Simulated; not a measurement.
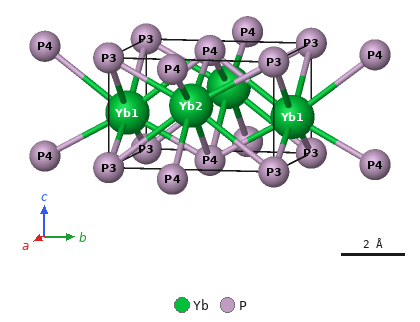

**Figure 1.** The structure as given in the input (ball-and-stick view of the cell of the calculation, seen slightly off an axis; bonded neighbours outside the cell are drawn too; atoms are numbered from 1 in the order of the input). An atom can appear more than once, as a periodic image.

## YbP: geometry relaxation (part 1 of 3)

System: YbP (4 atoms in the cell).
Method: DFT PBE+U, scalar-relativistic, plane waves, PAW, Ueff = 6 eV on Yb f, spin-polarised.

The structure was built on a prototype by a generator; it need not be a known phase. It belongs to a series of runs on one base structure; here: volume 25.964 Å³/atom. Figures and captions count atoms from 1; the log counts them from 0 in places.

### Input
```yaml
crystal:
  lattice:
    - [5.4178023772, 0.0, 0.0]
    - [0.0, 5.4178023772, 0.0]
    - [0.0, 0.0, 3.5382692516]
  atoms:
    - { symbol: Yb, position: [0.5, 0.0, 0.4160751759], spin: 0.05 }
    - { symbol: Yb, position: [0.0, 0.5, 0.5839248241], spin: 0.05 }
    - { symbol: P, position: [0.0, 0.0, 0.0] }
    - { symbol: P, position: [0.5, 0.5, 0.0] }
basis:
  ecutwfc: 420
  ecutrho_ratio: 4
kpoints:
  mp_grid: { grid: [4, 4, 4] }
hamiltonian:
  xc: pbe
  hubbard:
    sites:
      - { species: Yb, l: f, u_eff: 6.0, starting_ns: start.occupation_matrices }
    ns_hold: { iters: 6 }
scf:
  occupations: { method: gaussian, width: 0.05 }
  lower_state_search: "off"
output:
  forces: true
  stress: true
  eigenvalues: true
  populations: true
magnetization:
  spin_polarized: true
relax:
  f_tol: 0.04
  max_steps: 40
  cell: { stress_tol: 0.4, fix: [volume] }
```

Launch command:
```bash
dft run input.yaml --threads 2 --pin off --max-ram 2662MiB --backend cpu --events-out ev --progress --plain --runs-dir out
```

### What the program printed
```
Yb: projections on atomic orbitals take those of the free atom [Kr 4d10] 4f14 5s2 5p6 5d0 6s2, of charge +0.00 (hamiltonian.pseudopotentials.projection_atoms); the dataset's partial waves leave at most 1.5e-4 of an orbital's norm unspanned inside its sphere
P: projections on atomic orbitals take those of the free atom [Ne] 3s2 3p3, of charge +0.00 (hamiltonian.pseudopotentials.projection_atoms); the dataset's partial waves leave at most 1.0e-7 of an orbital's norm unspanned inside its sphere
hamiltonian.hubbard.sites[].starting_ns: atoms 0, 1 take their starting occupation matrices from start.occupation_matrices, whose run converged (SHA-256 )
Engine: dft, aarch64-unknown-linux-gnu
Pseudopotentials: kind: paw
Pseudopotential: Yb, paw, valence charge 24, recommended cutoff 420 eV (normal), Yb.paw
Pseudopotential: P, paw, valence charge 5, recommended cutoff 420 eV (normal), P.paw
Functional definition: PBE
  parameter kappa = 0.804
  parameter beta = 0.06672455060314922
  exchange = pbe_x(kappa = kappa, mu = beta*pi^2/3)
  correlation = pbe_c(beta = beta)
Crystal: 4 atoms, lattice volume = 103.857 Å³
Basis set: ecut = 420 eV, 1967 PW (Γ), exchange–correlation on 80×80×48 points (8 copies of the dense FFT grid, shifted against one another)
Bands: 35, of which v1, the nominal top of the filled ones, is band 29 counted from 1 (28 counted from 0)
Symmetry: 16 space group operations
Space group: P4/nmm (ITA 129), of the structure as read, at distance tolerance 4.7e-5 Å
Magnetic group: BNS 129.411 (UNI 1071), of the structure as read, at distance tolerance 4.7e-5 Å
k-points: 18 of 64
Non-local potential: Yb, projectors of the file, l = 0: 3, l = 1: 2, l = 2: 2, l = 3: 3
Non-local potential: P, projectors of the file, l = 0: 2, l = 1: 2, l = 2: 2
PAW form: soft (Blöchl's): semilocal exchange-correlation on the pseudo side does not see the compensation charge
PAW one-centre angular grid: Yb, 590 points (default); XC on 64 Gauss nodes
PAW one-centre angular grid: P, 110 points (default); XC on 64 Gauss nodes
Initial density: superposition of atomic densities (chi_scale 0.1, normalization cell)
Starting moments: Σ|m| = 0.1 μB on 2 of 4 sites
Initial wavefunctions: pseudopotential atomic-orbital guess
Functional: x = pbe(κ = 0.804, μ = 0.2195149727645171), c = pbe(β = 0.06672455060314922)
iter 1 solved again at ethr=2.80e-3 eV; its pass at ethr=3.10e-3 eV (dr2=1.62e0 eV) is discarded
SCF iter   1: F=—  HF=-29104.038851 eV  |F-HF|=—  |Δ(HF+E_count)|=         —  Δρ=2.27e-2 (↑1.88e-2 ↓2.27e-2)  dr2=1.61e0  dr2_m=5.25e-3  M=0.001 μB ∫|m|=0.005 μB  β_m=0.30  ethr=2.80e-3  ⟨swp⟩=1.1  Hψ=6724  notcnv=0
preconditioner: auto → Resta (q_TF=auto, 2.476 Å⁻¹)  ε∞=7.8  [insulator: Δε(μ)=0.143 eV  Ē_g=10.273 eV  σ=0.050 eV  W_gap=0.96  n_scr=30 (ndim 8)  ℏωp=26.8 eV  f_vac=0.000  D(μ)=0.37/eV (n_scr^D=0)  ε∞_Penn≈7.8]
spin=Collinear: Resta preconditioning applied to the charge; magnetization (m = ρ↑ − ρ↓) channel mixes plain (no charge-response kernel on spin).
SCF iter   2: F=—  HF=-29103.740929 eV  |F-HF|=—  |Δ(HF+E_count)|=   2.98e-1  Δρ=8.96e-3 (↑8.34e-3 ↓8.96e-3)  dr2=5.45e-1  dr2_m=2.52e-3  M=0.000 μB ∫|m|=0.006 μB  β_m=0.30  ethr=2.77e-3  ⟨swp⟩=3.4  Hψ=2646  notcnv=0
SCF iter   3: F=—  HF=-29103.689708 eV  |F-HF|=—  |Δ(HF+E_count)|=   5.12e-2  Δρ=1.00e-2 (↑8.25e-3 ↓1.00e-2)  dr2=3.47e-1  dr2_m=1.34e-3  M=0.000 μB ∫|m|=0.003 μB  β_m=0.30  ethr=9.40e-4  ⟨swp⟩=2.9  Hψ=2498  notcnv=0  defer=56
SCF iter   4: F=—  HF=-29103.634640 eV  |F-HF|=—  |Δ(HF+E_count)|=   5.51e-2  Δρ=2.41e-3 (↑2.13e-3 ↓2.41e-3)  dr2=1.67e-2  dr2_m=6.60e-4  M=0.000 μB ∫|m|=0.003 μB  β_m=0.30  ethr=5.98e-4  ⟨swp⟩=2.7  Hψ=2207  notcnv=0  defer=56
SCF iter   5: F=—  HF=-29103.641252 eV  |F-HF|=—  |Δ(HF+E_count)|=   6.61e-3  Δρ=1.08e-3 (↑1.08e-3 ↓6.66e-4)  dr2=1.39e-3  dr2_m=3.42e-4  M=0.000 μB ∫|m|=0.002 μB  β_m=0.30  ethr=2.89e-5  ⟨swp⟩=2.2  Hψ=2773  notcnv=0  defer=56
SCF iter   6: F=—  HF=-29103.643114 eV  |F-HF|=—  |Δ(HF+E_count)|=   1.86e-3  Δρ=2.09e-3 (↑2.09e-3 ↓1.28e-3)  dr2=9.61e-3  dr2_m=1.72e-4  M=0.000 μB ∫|m|=0.002 μB  β_m=0.30  ethr=2.40e-6  ⟨swp⟩=3.0  Hψ=3039  notcnv=0  defer=56
SCF iter   7: F=—  HF=-29103.641965 eV  |F-HF|=—  |Δ(HF+E_count)|=   1.15e-3  Δρ=8.64e-4 (↑8.64e-4 ↓2.94e-4)  dr2=1.37e-3  dr2_m=8.89e-5  M=0.000 μB ∫|m|=0.001 μB  β_m=0.30  ethr=2.40e-6  ⟨swp⟩=2.0  Hψ=2219  notcnv=0  defer=56
Mixer restart at iter 7: flushing history
SCF iter   8: F=—  HF=-29103.641620 eV  |F-HF|=—  |Δ(HF+E_count)|=         —  Δρ=4.05e-4 (↑4.05e-4 ↓1.10e-4)  dr2=2.15e-4  dr2_m=4.65e-5  M=0.000 μB ∫|m|=0.001 μB  β_m=0.30  ethr=2.36e-6  ⟨swp⟩=1.1  Hψ=1338  notcnv=0  defer=56
Mixer restart at iter 8: flushing history
spin-set hold released at iteration 8 (site moments contracting): the magnetisation degrees of freedom join the quasi-Newton model from the next iteration; the mixer history was flushed
SCF iter   9: F=—  HF=-29103.641639 eV  |F-HF|=—  |Δ(HF+E_count)|=   1.91e-5  Δρ=2.26e-4 (↑1.49e-4 ↓2.26e-4)  dr2=2.36e-5  dr2_m=2.32e-5  M=0.000 μB ∫|m|=0.001 μB  β_m=0.38  ethr=3.70e-7  ⟨swp⟩=2.1  Hψ=2258  notcnv=0  defer=56
SCF iter  10: F=—  HF=-29103.641673 eV  |F-HF|=—  |Δ(HF+E_count)|=   3.38e-5  Δρ=1.34e-4 (↑1.34e-4 ↓1.05e-4)  dr2=1.89e-5  dr2_m=9.75e-6  M=-0.000 μB ∫|m|=0.001 μB  β_m=0.48  ethr=4.08e-8  ⟨swp⟩=2.7  Hψ=2609  notcnv=0  defer=56
SCF iter  11: F=—  HF=-29103.641716 eV  |F-HF|=—  |Δ(HF+E_count)|=   4.32e-5  Δρ=9.23e-5 (↑6.18e-5 ↓9.23e-5)  dr2=1.61e-5  dr2_m=2.59e-7  M=-0.000 μB ∫|m|=0.000 μB  β_m=0.67  ethr=3.25e-8  ⟨swp⟩=2.1  Hψ=2269  notcnv=0  defer=56
SCF iter  12: F=—  HF=-29103.641717 eV  |F-HF|=—  |Δ(HF+E_count)|=   5.35e-7  Δρ=2.12e-5 (↑1.62e-5 ↓2.12e-5)  dr2=1.26e-6  dr2_m=6.98e-9  M=-0.000 μB ∫|m|=0.000 μB  β_m=0.75  ethr=2.78e-8  ⟨swp⟩=2.8  Hψ=2202  notcnv=0  defer=56
iter 13 did not close the SCF: its close was put off for a magnetic moment that had not settled (scf_convergence_deferred on its scf_iter line)
SCF iter  13: F=-29103.641716 eV  HF=-29103.641716 eV  |F-HF|=6.77e-10  |Δ(HF+E_count)|=   1.73e-7  Δρ=2.18e-6 (↑2.18e-6 ↓2.07e-6)  dr2=1.55e-8  dr2_m=1.33e-10  M=-0.000 μB ∫|m|=0.000 μB  β_m=0.88  ethr=1.72e-10  ⟨swp⟩=12.1  Hψ=7864  notcnv=0
iter 14 did not close the SCF: its close was put off until two iterations running show no level that it waits for move by more than its bar (scf_convergence_deferred on its scf_iter line)
SCF iter  14: F=-29103.641716 eV  HF=-29103.641716 eV  |F-HF|=3.72e-9  |Δ(HF+E_count)|=   2.11e-8  Δρ=1.05e-6 (↑1.05e-6 ↓8.88e-7)  dr2=4.89e-9  dr2_m=2.06e-11  M=-0.000 μB ∫|m|=0.000 μB  β_m=0.94  ethr=2.67e-11  ⟨swp⟩=3.0  Hψ=4977  notcnv=0
SCF iter  15: F=-29103.641716 eV  HF=-29103.641716 eV  |F-HF|=3.64e-11  |Δ(HF+E_count)|=   1.08e-9  Δρ=1.70e-7 (↑1.68e-7 ↓1.70e-7)  dr2=1.53e-10  dr2_m=4.29e-13  M=-0.000 μB ∫|m|=0.000 μB  ethr=8.43e-12  ⟨swp⟩=2.5  Hψ=4360  notcnv=0
WARN: the starting moments were not kept: the SCF closed with an absolute magnetisation of 6.6e-7 μB, where they sum to 0.1 μB in size (2 sites). That is at most 0.1 of that sum. Measured as dr2_m measures the in/out step, that magnetisation stands 2.2e-14 eV from none, at or under the dr2_threshold of 1.0e-7 eV: it is no larger than a step whose dr2_m would equal this threshold. The system may hold no moment; this SCF shows only that its start led to no more than that. To try another start: raise the starting moments (crystal.atoms[].spin, magnetization.per_species, magnetization.initial_magnetization, or on a non-collinear deck that types none of these the spinor_matrix: blocks that start its atoms; where the total moment is fixed, keep their sum and leave initial_magnetization as it is; typed ones take the place of any that the run laid by itself, positive ones on a crystal's lanthanoids without a Hubbard term where scf.initial_density.shell_occupations: [] is typed) or, if the notice of its spin-set hold's release reads "site moments contracting" or "site moments show no strong build", lengthen the hold (scf.mixing.spin_hold: { on: { confirm: 4 } }). Each may lead to a state that holds a moment. A second SCF, from the converged charge density, with the starting moments and any scf.initial_density.shell_occupations laid on it anew, would have followed, and was not run: the deck does not ask for one (magnetization.retry_lost_moments is false, the default). To let it run, set magnetization.retry_lost_moments: true and run the deck again, where that key's refused combinations let it; where memory then withholds it, that run's warning says so.
SCF 1 converged in 15 iterations: F = -29103.641716 eV  dr2 = 1.53e-10
  greatest PAW one-centre occupation: 0.996 electrons in one spin orbital (limit 2), on the Yb atom at site 1 (counted from 0), in its partial waves of l = 0
relax step   1: F+E_penalty+E_count = -29103.64171645 eV  Δ(F+E_penalty+E_count) = +0.000e0 eV  max|allowed force component| = 5.943e-2 eV/Å  Δτ_max = 0.0000 Å  P = -7.280 GPa  Ω = 103.857 Å³  fix = [volume]  reactions: volume -7.280 GPa  (15 SCF iters, dr2 threshold 1.00e-7 eV, accepted)
Initial density: handed on by an earlier stage of this run
Starting moments: Σ|m| = 0.1 μB on 2 of 4 sites; this step starts from the density that it was given
Initial wavefunctions: those handed on with the density
iter 1 solved again at ethr=8.50e-6 eV; its pass at ethr=3.10e-3 eV (dr2=4.93e-3 eV) is discarded
SCF iter   1: F=—  HF=-29103.645894 eV  |F-HF|=—  |Δ(HF+E_count)|=         —  Δρ=1.34e-3 (↑1.12e-3 ↓1.34e-3)  dr2=4.87e-3  dr2_m=1.31e-5  M=0.000 μB ∫|m|=0.001 μB  β_m=0.30  ethr=8.50e-6  ⟨swp⟩=2.0  Hψ=6138  notcnv=0
preconditioner: auto → Resta (q_TF=auto, 2.476 Å⁻¹)  ε∞=8.5  [insulator: Δε(μ)=0.165 eV  Ē_g=9.768 eV  σ=0.050 eV  W_gap=0.98  n_scr=30 (ndim 8)  ℏωp=26.8 eV  f_vac=0.000  D(μ)=0.21/eV (n_scr^D=0)  ε∞_Penn≈8.5]
spin=Collinear: Resta preconditioning applied to the charge; magnetization (m = ρ↑ − ρ↓) channel mixes plain (no charge-response kernel on spin).
SCF iter   2: F=—  HF=-29103.644819 eV  |F-HF|=—  |Δ(HF+E_count)|=   1.07e-3  Δρ=7.28e-4 (↑5.64e-4 ↓7.28e-4)  dr2=1.44e-3  dr2_m=7.24e-6  M=0.000 μB ∫|m|=0.001 μB  β_m=0.44  ethr=8.40e-6  ⟨swp⟩=2.4  Hψ=2113  notcnv=0
SCF iter   3: F=—  HF=-29103.644435 eV  |F-HF|=—  |Δ(HF+E_count)|=   3.84e-4  Δρ=1.90e-4 (↑1.90e-4 ↓1.72e-4)  dr2=9.80e-5  dr2_m=1.22e-6  M=0.000 μB ∫|m|=0.000 μB  β_m=0.41  ethr=2.49e-6  ⟨swp⟩=2.0  Hψ=2359  notcnv=0
SCF iter   4: F=—  HF=-29103.644427 eV  |F-HF|=—  |Δ(HF+E_count)|=   7.90e-6  Δρ=1.10e-4 (↑1.10e-4 ↓7.97e-5)  dr2=2.06e-5  dr2_m=7.65e-7  M=0.000 μB ∫|m|=0.000 μB  β_m=0.60  ethr=1.69e-7  ⟨swp⟩=2.1  Hψ=2370  notcnv=0
SCF iter   5: F=—  HF=-29103.644458 eV  |F-HF|=—  |Δ(HF+E_count)|=   3.11e-5  Δρ=3.25e-5 (↑3.25e-5 ↓2.49e-5)  dr2=2.15e-6  dr2_m=6.25e-8  M=-0.000 μB ∫|m|=0.000 μB  β_m=0.78  ethr=3.56e-8  ⟨swp⟩=2.0  Hψ=2241  notcnv=0
SCF iter   6: F=—  HF=-29103.644459 eV  |F-HF|=—  |Δ(HF+E_count)|=   1.25e-6  Δρ=7.09e-6 (↑5.81e-6 ↓7.09e-6)  dr2=1.95e-7  dr2_m=2.07e-9  M=-0.000 μB ∫|m|=0.000 μB  β_m=0.89  ethr=3.71e-9  ⟨swp⟩=2.1  Hψ=2271  notcnv=0
SCF iter   7: F=—  HF=-29103.644459 eV  |F-HF|=—  |Δ(HF+E_count)|=   1.67e-8  Δρ=1.12e-6 (↑1.12e-6 ↓1.01e-6)  dr2=5.45e-9  dr2_m=2.91e-11  M=-0.000 μB ∫|m|=0.000 μB  β_m=0.89  ethr=3.37e-10  ⟨swp⟩=4.9  Hψ=6845  notcnv=0
Mixer restart at iter 7: flushing history
SCF iter   8: F=—  HF=-29103.644459 eV  |F-HF|=—  |Δ(HF+E_count)|=         —  Δρ=1.15e-6 (↑1.15e-6 ↓9.85e-7)  dr2=4.53e-9  dr2_m=4.40e-11  M=-0.000 μB ∫|m|=0.000 μB  β_m=0.89  ethr=9.40e-12  ⟨swp⟩=1.0  Hψ=1260  notcnv=0
SCF iter   9: F=-29103.644460 eV  HF=-29103.644460 eV  |F-HF|=1.16e-8  |Δ(HF+E_count)|=   8.88e-7  Δρ=7.32e-7 (↑7.32e-7 ↓7.14e-7)  dr2=2.97e-9  dr2_m=1.30e-12  M=-0.000 μB ∫|m|=0.000 μB  ethr=7.81e-12  ⟨swp⟩=4.0  Hψ=3899  notcnv=0
the starting moments were not kept: the SCF closed with an absolute magnetisation of 5.7e-7 μB, where they sum to 0.1 μB in size (2 sites). That is at most 0.1 of that sum. Measured as dr2_m measures the in/out step, that magnetisation stands 2.0e-14 eV from none, at or under the dr2_threshold of 2.2e-7 eV: it is no larger than a step whose dr2_m would equal this threshold.
SCF 2 converged in 9 iterations: F = -29103.644460 eV  dr2 = 2.97e-9
relax step   2: F+E_penalty+E_count = -29103.64446010 eV  Δ(F+E_penalty+E_count) = -2.744e-3 eV  max|allowed force component| = 4.892e-2 eV/Å  Δτ_max = 0.0252 Å  P = -7.360 GPa  Ω = 103.857 Å³  energy of the carried Pulay correction = +2.381e-17 eV  fix = [volume]  reactions: volume -7.360 GPa  (9 SCF iters, dr2 threshold 2.21e-7 eV, accepted)
Basis set: ecut = 420 eV, 1991 PW (Γ), exchange–correlation on 80×80×48 points (8 copies of the dense FFT grid, shifted against one another)
iter 1 solved again at ethr=2.04e-4 eV; its pass at ethr=3.10e-3 eV (dr2=1.18e-1 eV) is discarded
SCF iter   1: F=—  HF=-29103.686363 eV  |F-HF|=—  |Δ(HF+E_count)|=         —  Δρ=6.61e-3 (↑5.50e-3 ↓6.61e-3)  dr2=1.17e-1  dr2_m=3.15e-4  M=-0.000 μB ∫|m|=0.004 μB  β_m=0.30  ethr=2.04e-4  ⟨swp⟩=1.8  Hψ=7294  notcnv=0
preconditioner: auto → Resta (q_TF=auto, 2.476 Å⁻¹)  ε∞=8.4  [insulator: Δε(μ)=0.157 eV  Ē_g=9.819 eV  σ=0.050 eV  W_gap=0.97  n_scr=30 (ndim 8)  ℏωp=26.8 eV  f_vac=0.000  D(μ)=0.28/eV (n_scr^D=0)  ε∞_Penn≈8.4]
spin=Collinear: Resta preconditioning applied to the charge; magnetization (m = ρ↑ − ρ↓) channel mixes plain (no charge-response kernel on spin).
SCF iter   2: F=—  HF=-29103.660081 eV  |F-HF|=—  |Δ(HF+E_count)|=   2.63e-2  Δρ=3.53e-3 (↑2.74e-3 ↓3.53e-3)  dr2=3.36e-2  dr2_m=1.70e-4  M=-0.000 μB ∫|m|=0.003 μB  β_m=0.44  ethr=2.01e-4  ⟨swp⟩=3.8  Hψ=2506  notcnv=0
SCF iter   3: F=—  HF=-29103.650662 eV  |F-HF|=—  |Δ(HF+E_count)|=   9.42e-3  Δρ=8.25e-4 (↑8.25e-4 ↓7.77e-4)  dr2=1.77e-3  dr2_m=3.28e-5  M=0.000 μB ∫|m|=0.001 μB  β_m=0.43  ethr=5.80e-5  ⟨swp⟩=3.0  Hψ=2629  notcnv=0
SCF iter   4: F=—  HF=-29103.650878 eV  |F-HF|=—  |Δ(HF+E_count)|=   2.15e-4  Δρ=5.26e-4 (↑5.26e-4 ↓3.77e-4)  dr2=4.77e-4  dr2_m=1.65e-5  M=0.000 μB ∫|m|=0.001 μB  β_m=0.59  ethr=3.05e-6  ⟨swp⟩=3.0  Hψ=3213  notcnv=0
SCF iter   5: F=—  HF=-29103.651420 eV  |F-HF|=—  |Δ(HF+E_count)|=   5.42e-4  Δρ=1.93e-4 (↑1.93e-4 ↓1.43e-4)  dr2=7.04e-5  dr2_m=2.27e-6  M=-0.000 μB ∫|m|=0.001 μB  β_m=0.60  ethr=8.23e-7  ⟨swp⟩=2.1  Hψ=2434  notcnv=0
SCF iter   6: F=—  HF=-29103.651512 eV  |F-HF|=—  |Δ(HF+E_count)|=   9.26e-5  Δρ=6.94e-5 (↑6.94e-5 ↓5.62e-5)  dr2=1.26e-5  dr2_m=2.07e-7  M=-0.000 μB ∫|m|=0.000 μB  β_m=0.80  ethr=1.21e-7  ⟨swp⟩=2.3  Hψ=2270  notcnv=0
SCF iter   7: F=—  HF=-29103.651515 eV  |F-HF|=—  |Δ(HF+E_count)|=   2.88e-6  Δρ=1.52e-5 (↑1.40e-5 ↓1.52e-5)  dr2=1.30e-6  dr2_m=9.51e-10  M=-0.000 μB ∫|m|=0.000 μB  β_m=0.80  ethr=2.17e-8  ⟨swp⟩=2.2  Hψ=2115  notcnv=0
Mixer restart at iter 7: flushing history
SCF iter   8: F=—  HF=-29103.651518 eV  |F-HF|=—  |Δ(HF+E_count)|=         —  Δρ=1.50e-5 (↑1.50e-5 ↓1.37e-5)  dr2=9.25e-7  dr2_m=1.07e-9  M=-0.000 μB ∫|m|=0.000 μB  β_m=0.80  ethr=2.24e-9  ⟨swp⟩=1.6  Hψ=1479  notcnv=0
SCF iter   9: F=—  HF=-29103.651528 eV  |F-HF|=—  |Δ(HF+E_count)|=   9.66e-6  Δρ=1.21e-5 (↑1.21e-5 ↓1.20e-5)  dr2=5.24e-7  dr2_m=6.25e-11  M=-0.000 μB ∫|m|=0.000 μB  β_m=0.89  ethr=1.60e-9  ⟨swp⟩=2.1  Hψ=2236  notcnv=0
SCF iter  10: F=—  HF=-29103.651530 eV  |F-HF|=—  |Δ(HF+E_count)|=   1.94e-6  Δρ=3.02e-5 (↑3.01e-5 ↓3.02e-5)  dr2=3.00e-6  dr2_m=2.36e-12  M=-0.000 μB ∫|m|=0.000 μB  β_m=0.58  ethr=9.04e-10  ⟨swp⟩=3.0  Hψ=2961  notcnv=0  recentre
SCF iter  11: F=-29103.651528 eV  HF=-29103.651528 eV  |F-HF|=9.06e-8  |Δ(HF+E_count)|=   1.59e-6  Δρ=4.29e-6 (↑4.29e-6 ↓4.27e-6)  dr2=7.64e-8  dr2_m=2.27e-12  M=-0.000 μB ∫|m|=0.000 μB  ethr=2.58e-10  ⟨swp⟩=5.1  Hψ=8255  notcnv=0
the starting moments were not kept: the SCF closed with an absolute magnetisation of 1.6e-6 μB, where they sum to 0.1 μB in size (2 sites). That is at most 0.1 of that sum. Measured as dr2_m measures the in/out step, that magnetisation stands 1.5e-13 eV from none, at or under the dr2_threshold of 1.5e-7 eV: it is no larger than a step whose dr2_m would equal this threshold.
SCF 3 converged in 11 iterations: F = -29103.651528 eV  dr2 = 7.64e-8
relax step   3: F+E_penalty+E_count = -29103.65152807 eV  Δ(F+E_penalty+E_count) = -7.068e-3 eV  max|allowed force component| = 1.823e-2 eV/Å  Δτ_max = 0.1248 Å  P = -7.661 GPa  Ω = 103.857 Å³  energy of the carried Pulay correction = -5.953e-18 eV  fix = [volume]  reactions: volume -7.661 GPa  (11 SCF iters, dr2 threshold 1.50e-7 eV, accepted)
iter 1 solved again at ethr=8.80e-5 eV; its pass at ethr=3.10e-3 eV (dr2=5.10e-2 eV) is discarded
```

Timing: the PBE+U fixed-volume relaxation behind this (4 atoms in its input) took 30 s of wall time on 2 threads of Arm Neoverse V2, with a peak memory of 0.5 GiB. The host was shared with other jobs. The program was a development build.
